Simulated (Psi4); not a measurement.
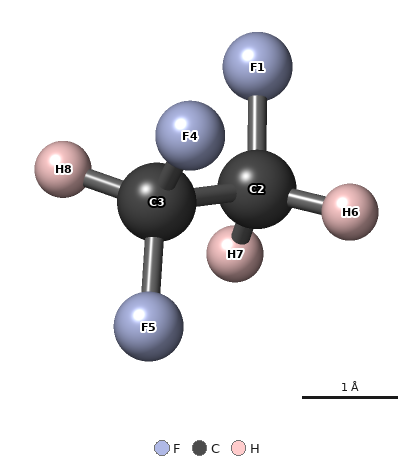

**Figure 1.** The input geometry (ball-and-stick view, seen at a tilt; atoms are numbered from 1 in the order of the input). Bond lengths as drawn: C–C 1.51 Å, C–F 1.35 to 1.37 Å and C–H 1.09 Å.

**Single-point calculation of C2H3F3**

- system: C2H3F3, multiplicity 3
- method: HF/def2-SVP, UHF (Psi4 1.11)

The run did not end well. The geometry is that of the parent species in another charge or spin state. The geometry comes from this level: PBE0-D4/def2-TZVP.

### Input file (job.dat)
```
memory 1600 mb

molecule {
  0 3
  F
  C 1 1.372036
  C 2 1.508762 1 109.25063
  F 3 1.351544 2 110.3984 1 -68.26143
  F 3 1.356196 4 107.91194 2 118.1217
  H 2 1.093394 1 109.39208 3 -119.81013
  H 2 1.092964 6 110.13062 1 119.98164
  H 3 1.094796 4 108.17325 5 117.74722
  units angstrom
  symmetry c1
}

set basis def2-SVP
set reference uhf
set puream true
set e_convergence 1e-09
set d_convergence 1e-08
set scf_type pk
set maxiter 200

e = energy('scf')
```

Launched with:
```bash
psi4 job.dat job.out -n 1
```

### The program's output
```
Psi4 1.11 release

   => Loading Basis Set <=

    Name: DEF2-SVP
    Role: ORBITAL
    Keyword: BASIS

         ---------------------------------------------------------
                                   SCF
                              UHF Reference
                        1 Threads,   1525 MiB Core
         ---------------------------------------------------------

  ==> Geometry <==

    Molecular point group: c1
    Full point group: C1

    Geometry (in Angstrom), charge = 0, multiplicity = 3:

       Center              X                  Y                   Z               Mass
    ------------   -----------------  -----------------  -----------------  -----------------
         F            0.225060063341     0.990422809599    -1.607239335360    18.998403162730
         C            0.225060063341     0.990422809599    -0.235203335360    12.000000000000
         C            0.225060063341    -0.433977359430     0.262237044096    12.000000000000
         F           -0.951641144702    -1.033402944105    -0.025398870495    18.998403162730
         F            0.363605154861    -0.412778193034     1.611171232030    18.998403162730
         H           -0.669831512946     1.503142181785     0.127837091193     1.007825032230
         H            1.122549721516     1.500645654612     0.123621506578     1.007825032230
         H            1.030199383302    -1.037836420250    -0.168672681642     1.007825032230

  Running in c1 symmetry.

  Rotational constants: A =      0.30543  B =      0.12178  C =      0.09401 [cm^-1]
  Rotational constants: A =   9156.49161  B =   3650.86560  C =   2818.35777 [MHz]
  Nuclear repulsion =  191.359798377413853

  Charge       = 0
  Multiplicity = 3
  Electrons    = 42
  Nalpha       = 22
  Nbeta        = 20

  ==> Algorithm <==

  SCF Algorithm Type is PK.
  DIIS enabled.
  MOM disabled.
  Fractional occupation disabled.
  Guess Type is SAD.
  Energy threshold   = 1.00e-09
  Density threshold  = 1.00e-08
  Integral threshold = 1.00e-12

  ==> Primary Basis <==

  Basis Set: DEF2-SVP
    Blend: DEF2-SVP
    Number of shells: 39
    Number of basis functions: 85
    Number of Cartesian functions: 90
    Spherical Harmonics?: true
    Max angular momentum: 2

  ==> Integral Setup <==

  Using in-core PK algorithm.
   Calculation information:
      Number of atoms:                   8
      Number of AO shells:              39
      Number of primitives:             75
      Number of atomic orbitals:        90
      Number of basis functions:        85

      Integral cutoff                 1.00e-12
      Number of threads:                 1

  Performing in-core PK
  Using 13362680 doubles for integral storage.
  We computed 283368 shell quartets total.
  Whereas there are 304590 unique shell quartets.

  ==> DiskJK: Disk-Based J/K Matrices <==

    J tasked:                  Yes
    K tasked:                  Yes
    wK tasked:                  No
    Memory [MiB]:             1144
    Schwarz Cutoff:          1E-12

  Minimum eigenvalue in the overlap matrix is 3.7429303346E-03.
  Reciprocal condition number of the overlap matrix is 7.2725857001E-04.
    Using symmetric orthogonalization.

  ==> Pre-Iterations <==

  SCF Guess: Superposition of Atomic Densities via on-the-fly atomic UHF (no occupation information).

   -------------------------
    Irrep   Nso     Nmo
   -------------------------
     A         85      85
   -------------------------
    Total      85      85
   -------------------------

  ==> Iterations <==

                        Total Energy        Delta E     RMS |[F,P]|

   @UHF iter SAD:  -374.80272474003897   -3.74803e+02   0.00000e+00
   @UHF iter   1:  -374.96941229334436   -1.66688e-01   5.29650e-03 ADIIS/DIIS
   @UHF iter   2:  -375.04175638469599   -7.23441e-02   3.44870e-03 ADIIS/DIIS
   @UHF iter   3:  -375.07374504153540   -3.19887e-02   7.40590e-04 ADIIS/DIIS
   @UHF iter   4:  -375.07856262143798   -4.81758e-03   3.58315e-04 ADIIS/DIIS
   @UHF iter   5:  -375.08042529810967   -1.86268e-03   2.35832e-04 ADIIS/DIIS
   @UHF iter   6:  -375.08198686211335   -1.56156e-03   1.56047e-04 ADIIS/DIIS
   @UHF iter   7:  -375.08291760229565   -9.30740e-04   9.95371e-05 DIIS
   @UHF iter   8:  -375.08323011538022   -3.12513e-04   7.18603e-05 DIIS
   @UHF iter   9:  -375.08350439733300   -2.74282e-04   5.37528e-05 DIIS
[... 181 lines of further cycles ...]
   @UHF iter 191:  -375.08441144319841   -5.16928e-04   7.13995e-05 DIIS
   @UHF iter 192:  -375.08439268088028    1.87623e-05   6.99153e-05 DIIS
   @UHF iter 193:  -375.08448764364562   -9.49628e-05   7.87251e-05 DIIS
   @UHF iter 194:  -375.08445616392532    3.14797e-05   7.90243e-05 DIIS
   @UHF iter 195:  -375.08449399479048   -3.78309e-05   7.92943e-05 DIIS
   @UHF iter 196:  -375.08457676904334   -8.27743e-05   8.70177e-05 DIIS
   @UHF iter 197:  -375.08441871459900    1.58054e-04   7.43661e-05 DIIS
   @UHF iter 198:  -375.08442953402994   -1.08194e-05   7.80624e-05 DIIS
   @UHF iter 199:  -375.08436396811248    6.55659e-05   7.24678e-05 DIIS
   @UHF iter 200:  -375.08442721553411   -6.32474e-05   8.01598e-05 DIIS

PsiException: Could not converge SCF iterations in 200 iterations.

  Failed to converge.

psi4.driver.p4util.exceptions.SCFConvergenceError: Could not converge SCF iterations in 200 iterations.

Printing out the relevant lines from the Psithon --> Python processed input file:
    core.set_global_option("PUREAM", "true")
    core.set_global_option("E_CONVERGENCE", 1e-09)
    core.set_global_option("D_CONVERGENCE", 1e-08)
    core.set_global_option("SCF_TYPE", "pk")
    core.set_global_option("MAXITER", 200)
--> e = energy('scf')

!-------------------------------------------------------!
!                                                       !
!  Could not converge SCF iterations in 200 iterations. !
!                                                       !
!-------------------------------------------------------!

    Psi4 run time: 0:00:12.97
```

### What the run reported

```json
{"quantity": "outcome", "value": "not converged"}
{"quantity": "hardware", "value": "1 thread of Intel Xeon @ 2.90GHz (Ice Lake), 16 GiB of memory available, shared host"}
{"quantity": "wall time", "value": "14 s"}
{"quantity": "peak memory", "value": "0.29 GiB"}
```

### What went wrong

The run did not converge: “Could not converge SCF iterations in 200 iterations.” Its last values are not results.
